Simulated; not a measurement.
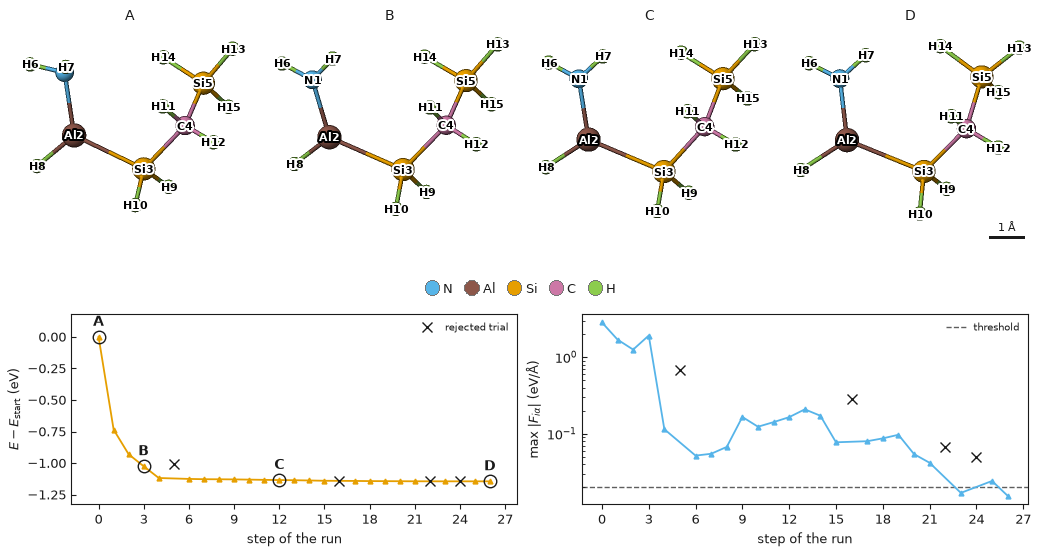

Frames of a relaxation of CH10AlNSi2, marked on the history of the run. The picture is a ball-and-stick view, seen face on.

The run prepares the start of a later molecular dynamics calculation, from a guessed geometry.

Computed with an electronic-structure code, RKS PBE-D4/6-31G. (no spin polarisation; force threshold 0.02 eV/Å; at most 40 steps)

### What happens along the run?

The atom that moves furthest after the best rigid fit is H7 (1.41 Å). Largest moves by element: H 1.41 Å, N 0.41 Å, Al 0.30 Å, Si 0.29 Å, C 0.11 Å. Near-neighbour distances that change, for instance: Al2–Si3 2.335 → 2.467 Å, Si3–H9 1.444 → 1.525 Å, N1–Al2 1.888 → 1.808 Å, N1–H6 1.093 → 1.021 Å. Among the angles between lasting bonds that change: Al2–N1–H6 106.2° → 123.5°, Al2–N1–H7 110.4° → 124.5°, N1–Al2–H8 122.7° → 115.2°. Among other motions, groups turn about Al2–Si3 by about 25°. After 22 accepted moves (26 points after the start) the energy has fallen by 1.145 eV. The largest force component goes from 2.8 to 0.016 eV/Å. The line search rejected the trial steps at points 5, 16, 22, 24 of the run, counted from 0. The forces were under the threshold at step 23 (counted from 0), but the run went on from there. From step 0 to 3: N1 moves most (0.42 Å), energy −1.025 eV. From step 3 to 12: H7 moves most (0.53 Å), energy −0.109 eV. From step 12 to 26: H atoms move most (0.59 Å), energy −0.010 eV.

```tsv
step	E − E(0), eV	largest force component, eV/Å	note
0	0.0000	2.8327	
1	-0.7348	1.6919	
2	-0.9305	1.2529	
3	-1.0251	1.9111	
4	-1.1181	0.1148	
5	-1.0091	0.6882	rejected
6	-1.1253	0.0520	
7	-1.1276	0.0550	
8	-1.1281	0.0675	
9	-1.1291	0.1659	
10	-1.1307	0.1237	
11	-1.1328	0.1420	
12	-1.1343	0.1650	
13	-1.1356	0.2086	
14	-1.1376	0.1720	
15	-1.1400	0.0776	
16	-1.1384	0.2818	rejected
17	-1.1413	0.0801	
18	-1.1425	0.0873	
19	-1.1429	0.0972	
20	-1.1435	0.0544	
21	-1.1440	0.0419	
22	-1.1433	0.0666	rejected
23	-1.1444	0.0170	
24	-1.1433	0.0496	rejected
25	-1.1444	0.0243	
26	-1.1445	0.0156
```

Limits of the set-up: the basis has no polarisation functions, which atoms past neon need.

The PBE-D4/6-31G relaxation behind this (15 atoms in its input) took 2.4 min of wall time on one thread of Arm Neoverse V1, with a peak memory of 0.16 GiB. Launch command: `dft run input.yaml --threads 1 --pin off --max-ram 2048MiB --backend cpu --events-out ev --progress --plain --runs-dir out`. The host was shared, and the program was a development build.
